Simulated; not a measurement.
## Antifluorite-type Na2S, size series (48 atoms): a short ab initio trajectory

Aim: follow antifluorite-type Na2S, size series (48 atoms) for a short time with forces from DFT, then look at structure and electrons in the last frame.

Calculated with an electronic-structure code; Kohn-Sham DFT, r2SCAN, PAW (set soft_2), plane waves.

## (1) Set-up

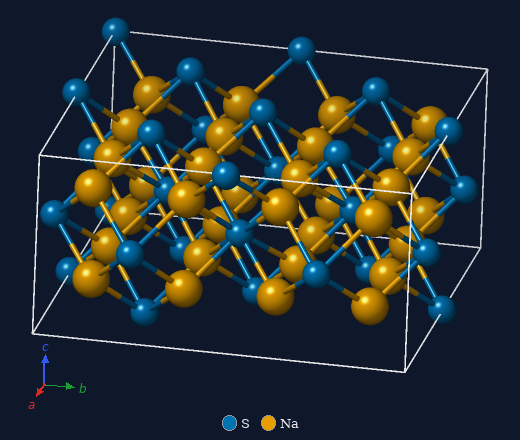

The starting structure, seen slightly off an axis (sulfur blue, sodium orange). Some periodic images of atoms are drawn too.

The cell holds 48 atoms: 16 S and 32 Na. Its edges and angles: a = 13.080 Å, b = 13.080 Å, c = 6.540 Å, α = 90.0°, β = 90.0°, γ = 90.0°. It derives from Na2S (fluorite-type), repeated 2×2×1. Antifluorite-type Na2S (a = 6.54 Å), 2 x 2 x 1 conventional cells; every coordinate displaced by a Gaussian of 0.03 Å.

## (2) Dynamics started at 300 K

A Nosé–Hoover thermostat steers the temperature while disturbing the dynamics little. The time step is 2.0 fs.

Contents of input.yaml:

```yaml
crystal:
  lattice:
    - [13.08, 0.0, 0.0]
    - [0.0, 13.08, 0.0]
    - [0.0, 0.0, 6.54]
  atoms:
    - { symbol: S, position: [0.00351, 0.00317, 0.99567] }
    - { symbol: Na, position: [0.12425, 0.12701, 0.24821] }
    - { symbol: Na, position: [0.37367, 0.3742, 0.74715] }
    - { symbol: S, position: [0.00116, 0.25339, 0.50018] }
    [... 38 atom lines left out ...]
    - { symbol: S, position: [0.75387, 0.49738, 0.49726] }
    - { symbol: Na, position: [0.87507, 0.6258, 0.75732] }
    - { symbol: Na, position: [0.62762, 0.87395, 0.25232] }
    - { symbol: S, position: [0.74764, 0.74989, 0.99201] }
    - { symbol: Na, position: [0.87326, 0.87594, 0.2546] }
    - { symbol: Na, position: [0.62793, 0.62788, 0.74483] }
kpoints:
  mp_grid: { grid: [1, 1, 1] }
hamiltonian:
  xc: r2scan
scf:
  occupations: { method: fixed }
output:
  forces: true
md:
  timestep: 2.0
  n_steps: 56
  ensemble: nvt_nose_hoover
  temperature: 300
  initial_velocities: maxwell_boltzmann
  seed: 6011
```

Launch:

```bash
$ dft run input.yaml --threads 4 --pin off --max-ram 8192MiB --backend cpu --events-out ev --progress --plain --runs-dir out
```

It took 11 min on 4 threads of Arm Neoverse V2, shared host; peak memory 2.6 GiB.

The program notes that it switched symmetry off.

The trajectory, sampled:

| time (fs) | T (K) | potential (meV/atom) | conserved (meV/atom) |
| --- | --- | --- | --- |
| 0.0 | 300 | 0.0 | 0.00 |
| 8.0 | 272 | 3.6 | 0.01 |
| 14.0 | 231 | 8.8 | 0.02 |
| 22.0 | 168 | 16.9 | 0.03 |
| 30.0 | 117 | 23.5 | 0.04 |
| 38.0 | 94 | 26.7 | 0.04 |
| 44.0 | 96 | 26.6 | 0.03 |
| 52.0 | 119 | 24.1 | 0.03 |
| 60.0 | 153 | 20.6 | 0.02 |
| 68.0 | 182 | 17.7 | 0.02 |
| 74.0 | 196 | 16.7 | 0.02 |
| 82.0 | 202 | 17.0 | 0.02 |
| 90.0 | 195 | 18.7 | 0.02 |
| 98.0 | 184 | 20.9 | 0.03 |
| 104.0 | 177 | 22.2 | 0.03 |
| 112.0 | 173 | 23.3 | 0.03 |

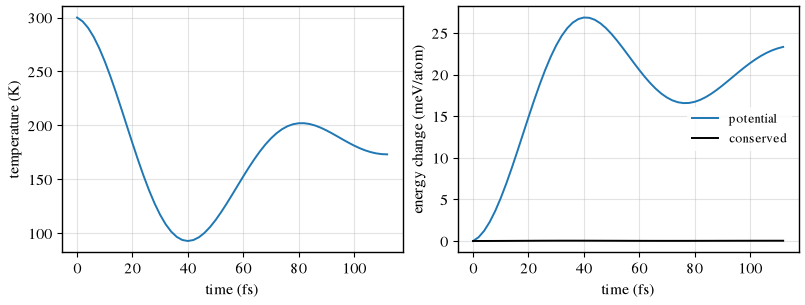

Temperature and energies against time.

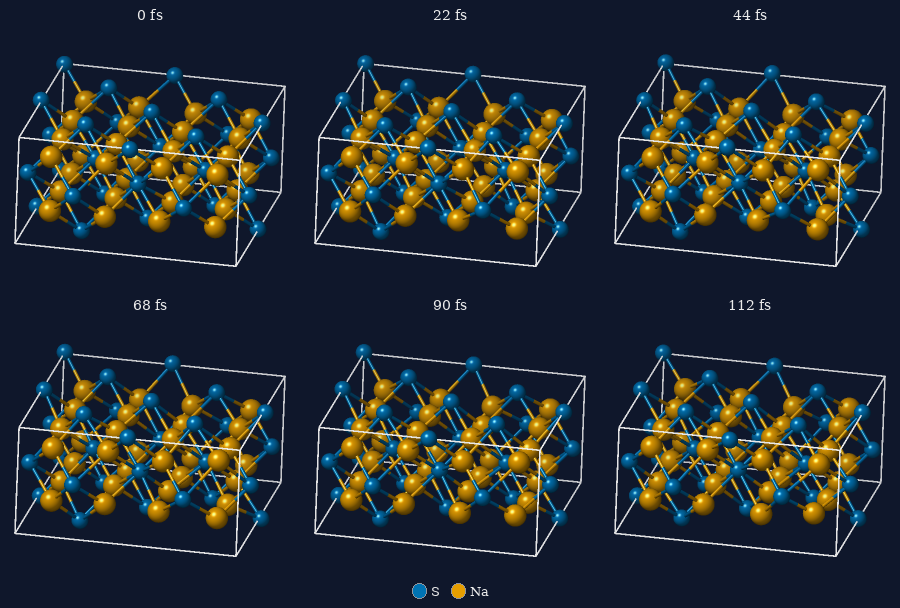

6 frames of the run.

Mean square displacement from the first frame to the last: S 0.026 Å², Na 0.040 Å².

The mean square displacement by time lag:

| time lag (fs) | Na (Å²) | S (Å²) |
| --- | --- | --- |
| 2.0 | 6.8e-5 | 6.2e-5 |
| 4.0 | 2.7e-4 | 2.5e-4 |
| 8.0 | 0.00106 | 9.7e-4 |
| 10.0 | 0.00164 | 0.00149 |
| 14.0 | 0.00314 | 0.00286 |
| 16.0 | 0.00405 | 0.00368 |
| 20.0 | 0.00614 | 0.00557 |
| 24.0 | 0.00856 | 0.00775 |
| 26.0 | 0.00986 | 0.00892 |
| 30.0 | 0.0126 | 0.0114 |
| 32.0 | 0.0141 | 0.0127 |
| 38.0 | 0.0186 | 0.0166 |
| 40.0 | 0.0201 | 0.0179 |
| 42.0 | 0.0216 | 0.0192 |
| 46.0 | 0.0247 | 0.0217 |
| 48.0 | 0.0261 | 0.0229 |
| 52.0 | 0.0290 | 0.0252 |
| 56.0 | 0.0316 | 0.0273 |

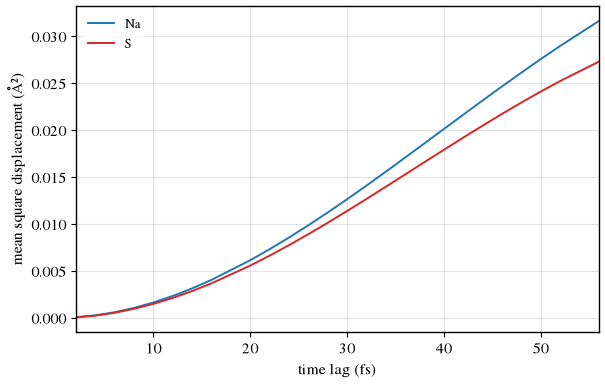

Mean square displacement, plotted against time lag.

Over the second half of 112 fs the temperature averages 182 K with swings of 17 K r.m.s. The conserved energy stays within 0.04 meV/atom. From first frame to last Na has the largest mean square displacement, 0.040 Å² at the end; the farthest move is 0.36 Å. The mean temperature of 182 K lies well off the 300 K of the input, so the thermostat hasn't yet brought the run to equilibrium. The run spans 0.11 ps, too short for its means to be equilibrium values.

## (3) Structure statistics late in the run

The g(r) is a mean over the second half; what follows it is taken at the last frame.

Density 1.85 g/cm³, 23.31 Å³ an atom.

Mean of 16 frames. Pair distribution functions g(r), in bins of 0.2 Å:

| r (Å) | total | Na-Na | Na-S | S-S |
| --- | --- | --- | --- | --- |
| 2.50 | 0.01 | 0.00 | 0.02 | 0.00 |
| 2.70 | 2.76 | 0.00 | 6.18 | 0.00 |
| 2.90 | 3.01 | 0.05 | 6.72 | 0.00 |
| 3.10 | 1.21 | 1.80 | 0.91 | 0.00 |
| 3.30 | 2.31 | 5.18 | 0.02 | 0.00 |
| 3.50 | 0.34 | 0.76 | 0.00 | 0.00 |
| 3.70 | 0.00 | 0.00 | 0.00 | 0.00 |
| 3.90 | 0.00 | 0.00 | 0.00 | 0.00 |
| 4.10 | 0.01 | 0.02 | 0.00 | 0.00 |
| 4.30 | 0.25 | 0.53 | 0.00 | 0.09 |
| 4.50 | 2.12 | 3.08 | 0.00 | 6.75 |
| 4.70 | 2.40 | 3.41 | 0.00 | 7.93 |
| 4.90 | 0.42 | 0.73 | 0.00 | 0.87 |
| 5.10 | 0.26 | 0.06 | 0.51 | 0.00 |
| 5.30 | 1.97 | 0.09 | 4.34 | 0.00 |
| 5.50 | 2.98 | 1.07 | 5.62 | 0.00 |
| 5.70 | 1.14 | 1.69 | 0.87 | 0.00 |
| 5.90 | 0.27 | 0.59 | 0.02 | 0.00 |
| 6.10 | 0.01 | 0.03 | 0.00 | 0.00 |
| 6.30 | 0.09 | 0.15 | 0.00 | 0.23 |
| 6.50 | 0.95 | 1.40 | 0.00 | 2.98 |
| 6.70 | 0.28 | 0.41 | 0.05 | 0.71 |
| 6.90 | 0.56 | 0.09 | 1.18 | 0.00 |
| 7.10 | 2.18 | 1.42 | 3.48 | 0.00 |
| 7.30 | 2.12 | 3.07 | 1.70 | 0.00 |
| 7.50 | 0.75 | 1.52 | 0.17 | 0.00 |
| 7.70 | 0.30 | 0.58 | 0.00 | 0.38 |
| 7.90 | 1.45 | 2.11 | 0.00 | 4.62 |

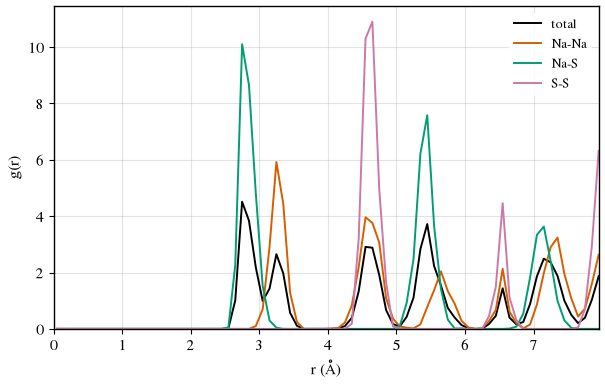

Pair distribution functions.

Bonds by pair of elements; cutoffs follow the first minimum of g(r), held within bounds set by covalent radii, and pairs that aren't listed don't count as bonded:

| pair A-B | cutoff (Å) | bonds | mean length (Å) | spread (Å) | shortest (Å) | B about A | A about B |
| --- | --- | --- | --- | --- | --- | --- | --- |
| Na-S | 3.52 | 128 | 2.84 | 0.123 | 2.6 | 4 | 8 |

How many atoms have how many bonded neighbours:

| element | mean | 4 | 8 |
| --- | --- | --- | --- |
| Na | 4 | 32 | 0 |
| S | 8 | 0 | 16 |

Bond angles, per cent of each kind in bins of 5°:

| angle (°) | Na-S-Na | S-Na-S |
| --- | --- | --- |
| 60–65 | 1.1 | 0.0 |
| 65–70 | 17.0 | 0.0 |
| 70–75 | 21.9 | 0.0 |
| 75–80 | 2.9 | 0.0 |
| 80–85 | 0.0 | 0.0 |
| 85–90 | 0.0 | 0.0 |
| 90–95 | 0.0 | 0.0 |
| 95–100 | 0.0 | 1.0 |
| 100–105 | 3.8 | 10.4 |
| 105–110 | 22.1 | 43.2 |
| 110–115 | 13.6 | 38.5 |
| 115–120 | 3.1 | 6.2 |
| 120–125 | 0.2 | 0.5 |
| 125–130 | 0.0 | 0.0 |
| 130–135 | 0.0 | 0.0 |
| 135–140 | 0.0 | 0.0 |
| 140–145 | 0.0 | 0.0 |
| 145–150 | 0.0 | 0.0 |
| 150–155 | 0.0 | 0.0 |
| 155–160 | 0.0 | 0.0 |
| 160–165 | 0.0 | 0.0 |
| 165–170 | 0.0 | 0.0 |
| 170–175 | 5.1 | 0.0 |
| 175–180 | 9.2 | 0.0 |

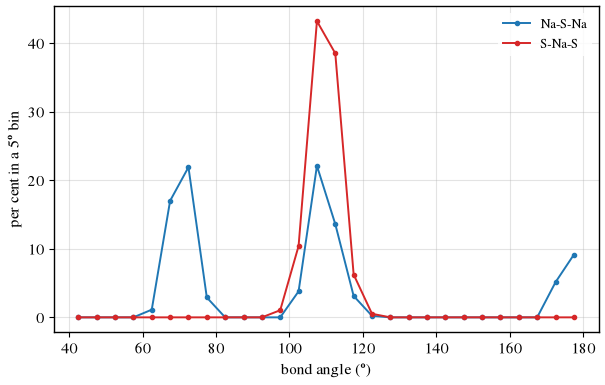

Distributions of the most common bond angles.

Bond angles (no mean is given where the spread exceeds 20°):

| angle | count | mean (°) | spread (°) |
| --- | --- | --- | --- |
| Na-S-Na | 448 | - | - |
| S-Na-S | 192 | 109 | 3.6 |

For some of the pairs, g(r) has its first main peak near 3.27 Å (Na-Na), 2.80 Å (Na-S) and 4.62 Å (S-S). With the cutoffs above, all Na atoms have 4 and all S atoms have 8 bonded neighbours.

## (4) Single point at the last frame

The last frame is solved once more, with the analyses that the dynamics left out.

Contents of input.yaml:

```yaml
crystal:
  lattice:
    - [13.08, 0.0, 0.0]
    - [0.0, 13.08, 0.0]
    - [0.0, 0.0, 6.54]
  atoms:
    - { symbol: S, position: [0.00165, 0.9976, 0.00507] }
    - { symbol: Na, position: [0.11734, 0.1242, 0.26845] }
    - { symbol: Na, position: [0.37099, 0.3826, 0.74999] }
    - { symbol: S, position: [0.00141, 0.25479, 0.49326] }
    [... 38 atom lines left out ...]
    - { symbol: S, position: [0.7403, 0.49577, 0.52484] }
    - { symbol: Na, position: [0.89298, 0.63188, 0.75547] }
    - { symbol: Na, position: [0.62647, 0.88334, 0.24603] }
    - { symbol: S, position: [0.76002, 0.76224, 0.01607] }
    - { symbol: Na, position: [0.88839, 0.87231, 0.29962] }
    - { symbol: Na, position: [0.6285, 0.62061, 0.77429] }
kpoints:
  mp_grid: { grid: [1, 1, 2] }
hamiltonian:
  xc: r2scan
scf:
  occupations: { method: fixed }
output:
  forces: true
  stress: true
  populations: true
  dos:
    method: { smearing: { sigma: 0.08 } }
    de: 0.1
    projected: { site_lists: { Na: [Na], S: [S] } }
  eigenvalues: true
  write_density: true
  write_potential: true
  volumetric_format: npy
  elf: true
```

Run time: 41 s. Hardware: 4 threads; peak memory 4.2 GiB; 2.6 min of CPU time.

The run gave:

```yaml
free_energy: -62188.4402 eV
free_energy_per_atom: -1295.5925 eV/atom
scf_cycles: 7
pressure: 0.1231 GPa
r_m_s_force_component: 0.2497 eV/Å
longest_force: 0.8396 eV/Å
fermi_energy: 1.836 eV
spacing_of_highest_filled_and_lowest_empty_level: 2.911 eV
spilling_of_the_projection: 0.003834
```

Length of the force by element:

| element | coordination | atoms | mean length of the force (eV/Å) | spread | least | most |
| --- | --- | --- | --- | --- | --- | --- |
| Na | all | 32 | 0.364 | 0.147 | 0.155 | 0.840 |
| S | all | 16 | 0.468 | 0.184 | 0.142 | 0.762 |

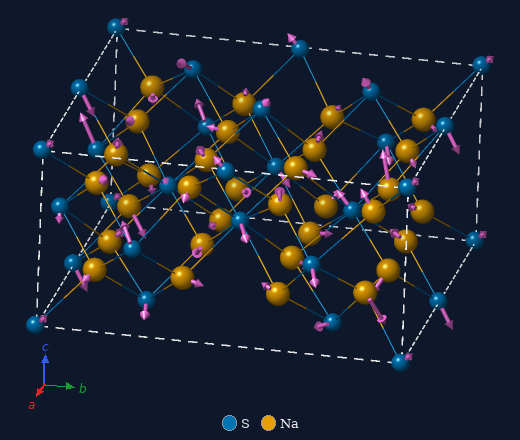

Forces as arrows; the longest in the cell is 0.840 eV/Å. Some periodic images of atoms are drawn too.

Löwdin charges by element (they lack the spilled electrons, 0.031 e an atom on average):

| element | coordination | atoms | mean charge (e) | spread | least | most |
| --- | --- | --- | --- | --- | --- | --- |
| Na | all | 32 | 0.654 | 0.0011 | 0.652 | 0.658 |
| S | all | 16 | -1.22 | 0.0051 | -1.23 | -1.20 |

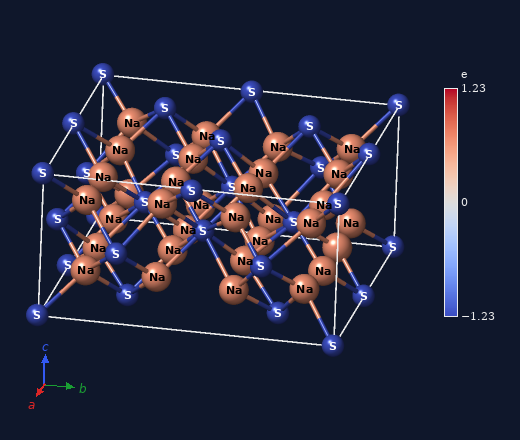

Atoms coloured by Löwdin charge. Some periodic images of atoms are drawn too.

States in the cell by windows of 1 eV, zero at the Fermi level; the larger projections on atomic orbitals stand beside the total:

| from (eV) | to (eV) | total | S p | Na s | S s |
| --- | --- | --- | --- | --- | --- |
| -18 | -11 | 0.0 | 0.0 | 0.0 | 0.0 |
| -11 | -10 | 32.0 | 0.0 | 3.4 | 28.4 |
| -10 | -2 | 0.0 | 0.0 | 0.0 | 0.0 |
| -2 | -1 | 33.7 | 26.8 | 6.1 | 0.4 |
| -1 | 0 | 61.3 | 58.4 | 1.6 | 0.1 |
| 0 | 1 | 1.1 | 1.1 | 0.0 | 0.0 |
| 1 | 2 | 0.0 | 0.0 | 0.0 | 0.0 |
| 2 | 3 | 1.0 | 0.0 | 0.7 | 0.3 |
| 3 | 4 | 0.6 | 0.0 | 0.1 | 0.0 |
| 4 | 5 | 10.4 | 1.1 | 3.4 | 0.8 |

The curve was stored every 0.10 eV, coarse against its broadening of 0.08 eV, so these counts are rough.

With fixed occupations the program's Fermi level is the highest filled level; weight inside the gap is the broadening of levels at its edges.

Between -26 and -18 eV lie 192 more states.

The stored curve holds about 320 of the 384 electrons; the rest, give or take the few that broadening carries across the Fermi level, lie in deeper levels below its range.

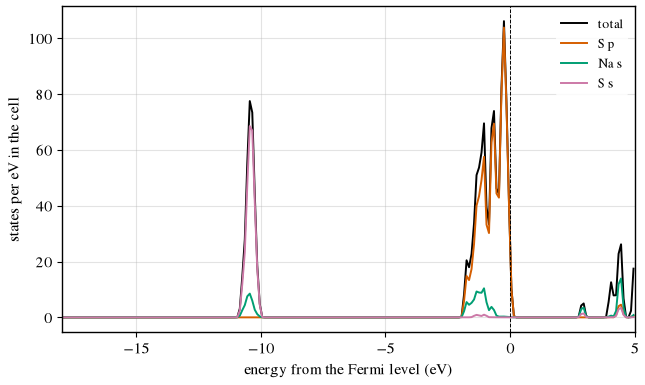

Total and projected density of states, with the broadening of the input.

The levels nearest the highest filled one (over half full), pooled over k-points and spins:

| level less the highest filled one (eV) | occupation |
| --- | --- |
| -0.108 | 2 |
| -0.0758 | 2 |
| -0.065 | 2 |
| -0.0558 | 2 |
| -0.0376 | 2 |
| 0 | 2 |
| 2.91 | 0 |
| 4.03 | 0 |
| 4.05 | 0 |
| 4.19 | 0 |
| 4.34 | 0 |
| 4.38 | 0 |

Mean Löwdin charges: Na +0.65, S -1.22 e (they miss 0.38 % of the electrons, so they add up to more than the cell's charge). The largest share in the top eV of filled states is S p (97 % of the projected weight), and in the lowest eV of empty states Na s (71 % of the projected weight).

## (5) Outcome

```json
{
 "mean temperature, second half": "182.1 K",
 "temperature swing, second half": "17.18 K",
 "slope of the conserved energy against time, by least squares": "0.1019 meV/atom/ps",
 "free energy per atom": "-1295.5925 eV/atom",
 "density": "1.853 g/cm³",
 "pressure": "0.1231 GPa",
 "r.m.s. force component": "0.2497 eV/Å",
 "gap (highest filled to lowest empty level)": "2.911 eV",
 "wall time of the 2 DFT runs": "11 min"
}
```

In words: Over the second half of 112 fs the temperature averages 182 K with swings of 17 K r.m.s. The conserved energy stays within 0.04 meV/atom. The mean temperature of 182 K lies well off the 300 K of the input, so the thermostat hasn't yet brought the run to equilibrium. The run spans 0.11 ps, too short for its means to be equilibrium values. With the cutoffs above, all Na atoms have 4 and all S atoms have 8 bonded neighbours. The highest filled and lowest empty levels differ by 2.91 eV on the run's k-points; the mesh holds the band edges only if they fold onto it, so the gap at this level can be narrower or closed, while semilocal functionals tend to narrow gaps against experiment.

What to keep in mind: The dynamics ran on a 1×1×1 mesh and the single point on 1×1×2, so their forces and energies differ by that too. The pressure of a single frame lacks the kinetic term, about 0.11 GPa here.

[Logs are printed without paths, hosts, clocks, repeated set-up lines and the standing remarks that a program may print on its own settings, such as how far it seeks lower states.]

[Hosts, paths, dates, database ids (printed as entryN), source tags and the programs' standing remarks are cut or masked in the printed files.]
